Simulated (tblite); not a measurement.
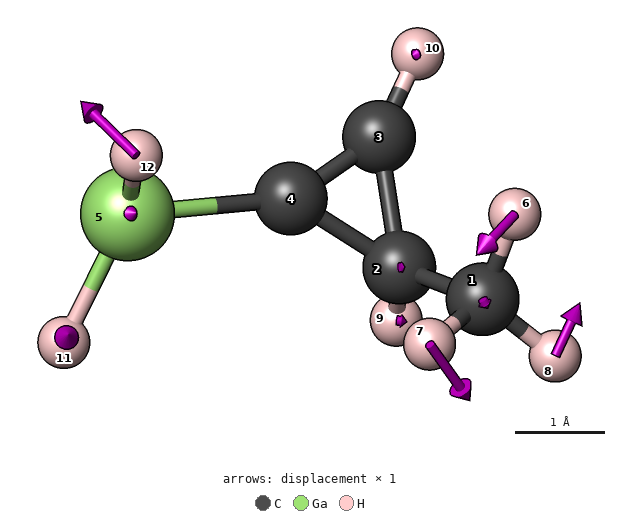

This is a relaxation of C4H7Ga. The starting structure is drawn; purple arrows show the displacements, at their true length. The two geometries are superimposed by the best rigid fit.

A ball-and-stick model, seen at a tilt.

Theory: GFN2-xTB geometry optimisation, gas phase (tblite). 

Which element moves most?

Hydrogen: up to 1.01 Å, against 0.17 Å for gallium.

Describe the change and its energy.

The largest moves after the best rigid fit, 1.01 Å, are those of H7 and H12. Largest moves by element: H 1.01 Å, Ga 0.17 Å, C 0.14 Å. Near-neighbour distances that change, for instance: Ga5–H12 1.468 → 1.573 Å, Ga5–H11 1.655 → 1.571 Å, C2–C4 1.490 → 1.532 Å, C4–Ga5 2.003 → 1.970 Å. Bond angles that change, for instance: C4–Ga5–H12 104.0° → 120.7°, H11–Ga5–H12 127.4° → 118.2°, C4–Ga5–H11 113.3° → 121.1°. Among other motions, torsion angles change about C1–C2 by about 40°. Over 109 geometry steps the energy falls by 13.0 kcal/mol.

The GFN2-xTB geometry optimisation behind this (12 atoms in its input) took 0.47 s of wall time on one thread of Arm Neoverse V1, with a peak memory of 0.18 GiB. The host was shared, so the time is rough.
